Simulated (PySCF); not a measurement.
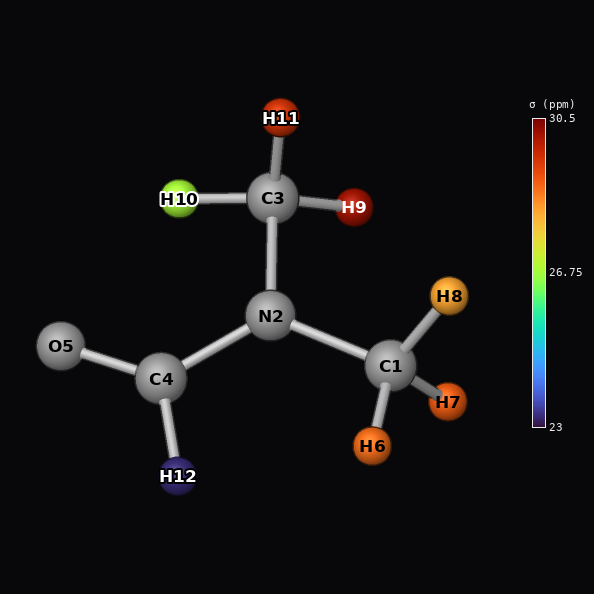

Atoms are coloured by their isotropic NMR shieldings (H only, the others grey). Geometry: a frame of a GFN2-xTB molecular-dynamics simulation, not a minimum. Level of theory: GIAO PBE0/pcSseg-1 NMR shielding, non-relativistic, gas phase (PySCF 2.14.0).

List the isotropic NMR shieldings of the H atoms.

| atom | σ (ppm) |
| --- | --- |
| H6 | 28.77 |
| H7 | 28.96 |
| H8 | 28.23 |
| H9 | 30.06 |
| H10 | 26.82 |
| H11 | 29.50 |
| H12 | 23.27 |

Run time: the PBE0/pcSseg-1 NMR shielding run behind this (12 atoms in its input) needed 32 s (wall time) on one thread (processor not recorded).
